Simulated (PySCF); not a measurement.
# CH2BF4Ga: the cost of one run

The runs use PySCF 2.14.0, with density-fitted response routines of our own; the level of theory stands in each step. All values are computed, except where a source is named. Atoms are numbered from 0 throughout.

### 1 Starting geometry

9 atoms, charge 0, multiplicity 1; geometry from: GFN2-xTB. The atoms were then displaced at random by about 0.01 Å, so the start is not that level's minimum.

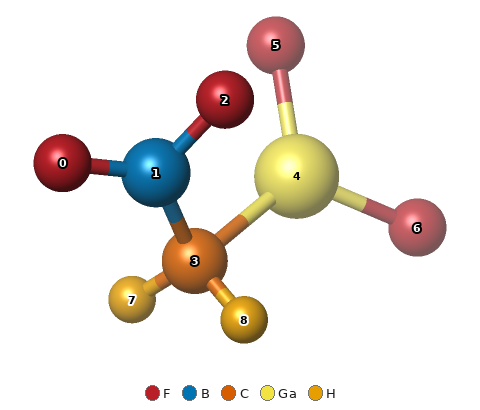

As it starts; fluorine red, boron blue, carbon orange, gallium yellow, hydrogen amber, atoms numbered.

### 2 Optimising the geometry at PBE0-D3(BJ)/def2-SVP

What the job is given:

```
{"job": {"xc": "PBE0", "basis": "def2-SVP", "d3": "d3bj", "grid": 1, "shake": 0.01, "kind": "geom"}, "charge": 0, "multiplicity": 1}
F     -2.391910    -0.042690    -0.958980
B     -1.393730    -0.047520    -0.158970
F     -1.528170     0.668070     0.946760
C     -0.000650    -0.784900    -0.392620
Ga     1.262760     0.541100     0.450730
F      1.137310     2.290450     0.300290
F      2.683420     0.068840     1.394570
H      0.216400    -1.028870    -1.426440
H      0.072380    -1.681630     0.238170
```

Run with:

```bash
$ OMP_NUM_THREADS=1 python probes_run.py task.json out
```

This one command runs all jobs of the session in turn.

Q: Estimate the wall time and peak memory of this first job on 1 thread of Arm Neoverse V1, shared host.

About 2.1 min, with a peak of 0.51 GiB.
